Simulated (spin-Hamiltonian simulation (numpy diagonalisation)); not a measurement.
# Eu²⁺: spin levels against field

Levels of a spin Hamiltonian for Eu²⁺ with the field along z. Spin S = 7/2; g = 1.9957; D = 1400 MHz; E = 140 MHz.

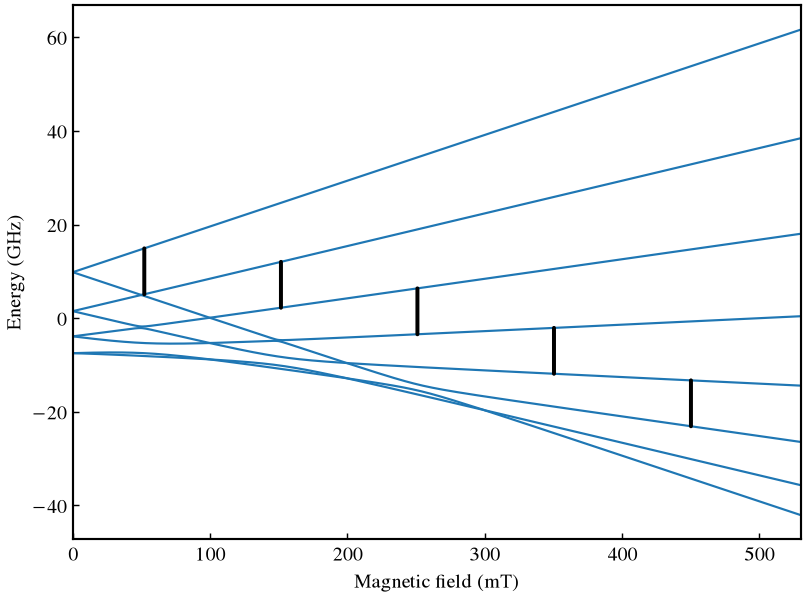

The diagram has 8 levels: 2S + 1 = 8 for the electron spin; the nucleus is left out. At zero field they fall into four groups between 0 and 17300 MHz above the lowest. The splitting is the zero-field splitting of the electron spin. Short strokes mark the allowed transitions at 9.8 GHz: 52.0 mT, 151.6 mT, 251.0 mT, 350.4 mT and 450.2 mT. Several levels cross or nearly cross as the Zeeman energy overtakes the zero-field splitting.

Unless a measurement is named, the values are calculated.
